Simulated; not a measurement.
CH$_{6}$O$_{2}$Sn (SMILES [CH3][Sn-]([OH])[OH2+])

```xyz
10

C     0.9106    1.2469   -0.7778
O     1.9241   -0.9324    1.2150
O    -0.1732   -1.6772    0.0225
Sn    1.8552   -0.7634   -0.8706
H     1.6865    2.0311   -0.7952
H     0.3242    1.3722    0.1482
H     0.2494    1.4236   -1.6421
H     1.9009   -0.0794    1.6653
H     0.3776   -1.5115    0.8461
H    -0.8926   -1.0336    0.0531
```

Geometry: PBE0-D3(BJ)/def2-SVP; core potentials replace the inner electrons of Sn.

Method: isolated molecule in a Gaussian basis; Kohn-Sham density functional theory, functional PBE0.

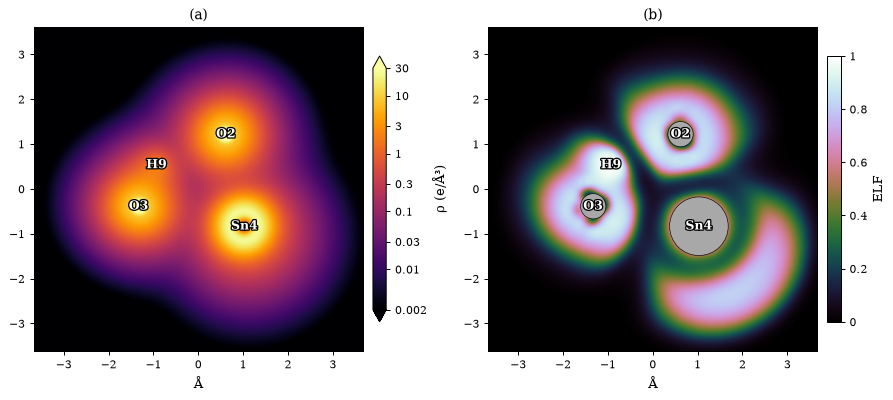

Figure 1. (a) electron density; (b) ELF on the plane of atoms Sn4, O3 and H9. Grey discs cover the atomic cores in the ELF map.

**Interpret the plot.**

- Atoms in the plane: O, Sn and H.
- Sn–O (2.09 Å): the density is about 0.63 e/Å³ at the midpoint; the ELF peaks at about 0.85 in the valence shell of O, 0.7 Å from its nucleus, and drops to about 0.15 between the two atoms.
- Sn–O (2.40 Å): ρ at the midpoint is about 0.3 e/Å³; the ELF is about 0.15 at the midpoint.
- The ELF also peaks beside O3, away from the bonds: lone-pair regions.

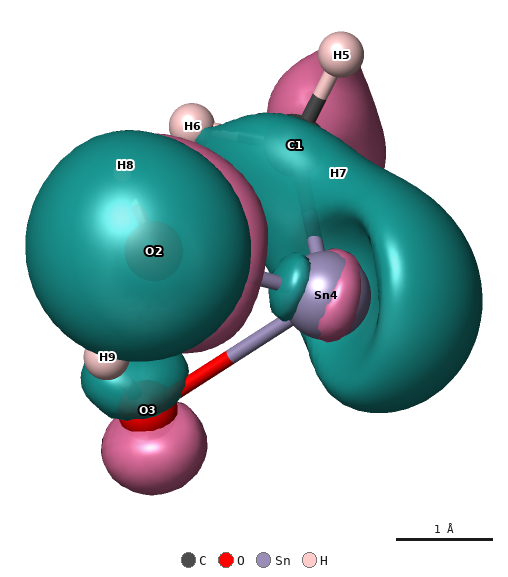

Figure 2. The HOMO−1 at ±0.08 Å⁻³ᐟ² (teal and pink are the two phases), seen at an oblique angle.

**What is the character of this orbital?**

By Hirshfeld shares it lies mainly on O2 (about 70 %) and Sn4 (about 15 %); largely a lone pair of O2. Its energy is −8.30 eV.

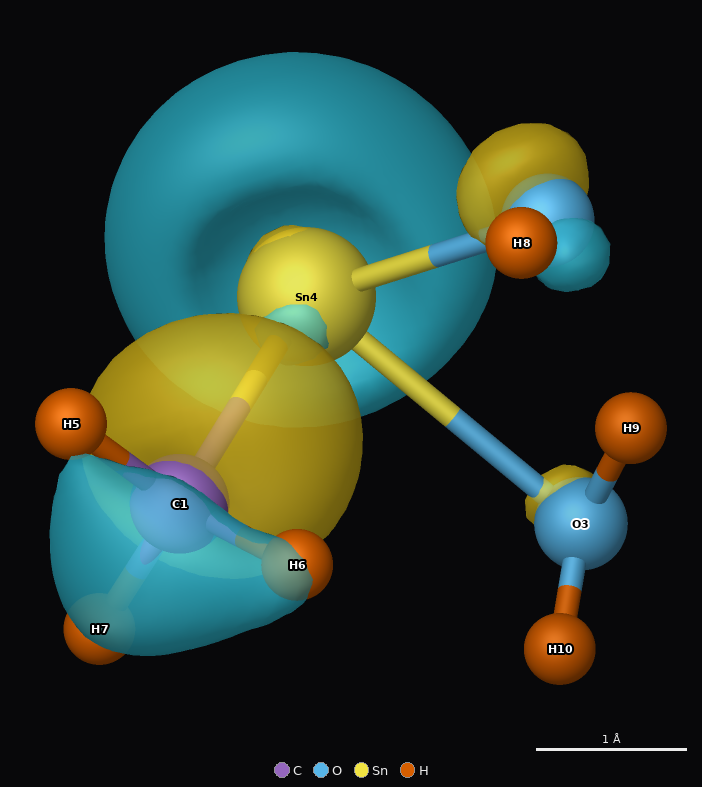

Figure 3. One frontier orbital at ±0.15 Å⁻³ᐟ² (yellow and cyan are the two phases), seen at a tilt.

**Which orbital is it: HOMO or LUMO?**

The HOMO, at −6.33 eV. It lies mainly on Sn4 (about 60 %) and C1 (about 25 %).

Time and hardware: the run behind this (10 atoms in its input) took 6.3 s on 2 threads of Arm Neoverse V2. The command was `dft run input.yaml --threads 2 --pin off --max-ram 4350MiB --events-out events.jsonl --progress --plain --runs-dir runs`. The host was shared with other jobs. The program was a development build.
